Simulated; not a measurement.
# Electron bands of Bi₂Se₃ quintuple layer bilayer in an electric field

Bi₂Se₃ quintuple layer bilayer, a = 4.126 Å in the plane. Calculated with the PBE functional (a plane-wave cutoff of 420 eV and 12 × 12 × 1 k-points). The field stands at right angles to the layer. Each panel has its zero at its own valence-band top.

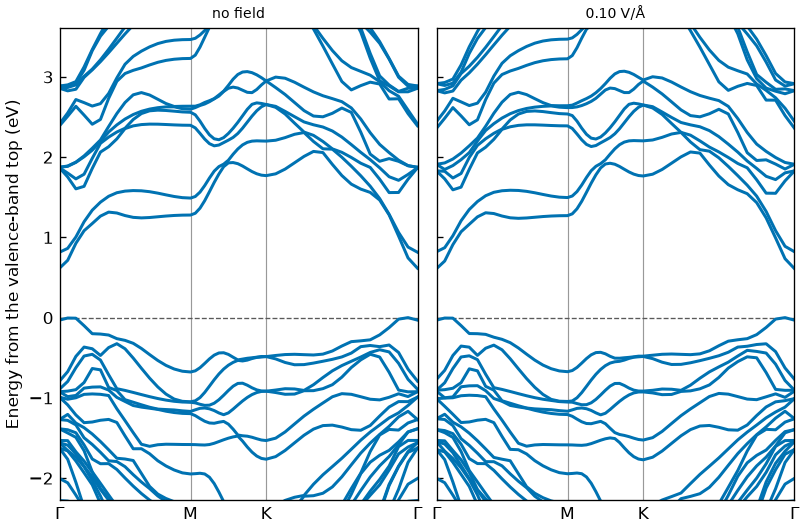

| field | gap on the path (eV) | smallest vertical gap (eV) | valence top | conduction bottom |
| --- | --- | --- | --- | --- |
| no field | 0.62 | 0.65 | between Γ and K (about 6 % of the way from Γ) | Γ |
| 0.10 V/Å | 0.61 | 0.64 | between Γ and K (about 6 % of the way from Γ) | Γ |

The gap on this path changes by less than 0.01 eV. Spin–orbit coupling is left out.

Wall times of the underlying runs (PBE-D3(BJ), Bi2Se3, 10 atoms, k-mesh 12×12×1, cutoff 420 eV), all on 4 threads of Arm Neoverse V1, shared host:

| run | wall time |
| --- | --- |
| SCF, bands and DOS | 1.9 min |
| SCF and bands (altered settings) | 1.7 min |
